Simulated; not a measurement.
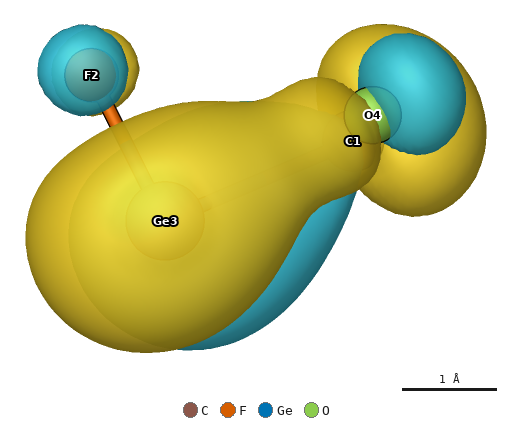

*CFGeO (SMILES O=[C]=[Ge][F]) (doublet). One frontier orbital at ±0.1 Å⁻³ᐟ² (yellow and cyan are the two phases), seen across its widest extent.*

Geometry: r2SCAN-D4/def2-SVP.

Theory: isolated molecule in a Gaussian basis; Kohn-Sham density functional theory, functional PBE0.

| atom | x (Å) | y (Å) | z (Å) |
| --- | --- | --- | --- |
| C | -3.5925 | -1.7209 | -2.5239 |
| F | -3.2249 | -3.3062 | -0.0345 |
| Ge | -2.5322 | -3.6380 | -1.6136 |
| O | -2.6084 | -1.2017 | -2.1730 |

> Which orbital is it: HOMO (β) or LUMO (β)?

The LUMO (β), at −2.68 eV. Its weight (Hirshfeld) is mainly on Ge3 (about 60 %), C1 (about 25 %) and O4 (about 10 %).

Timing: the run behind this (4 atoms in its input) took 7.5 s of wall time on one thread of Intel Xeon 6975P-C (Granite Rapids). The host was shared, and the program was a development build.
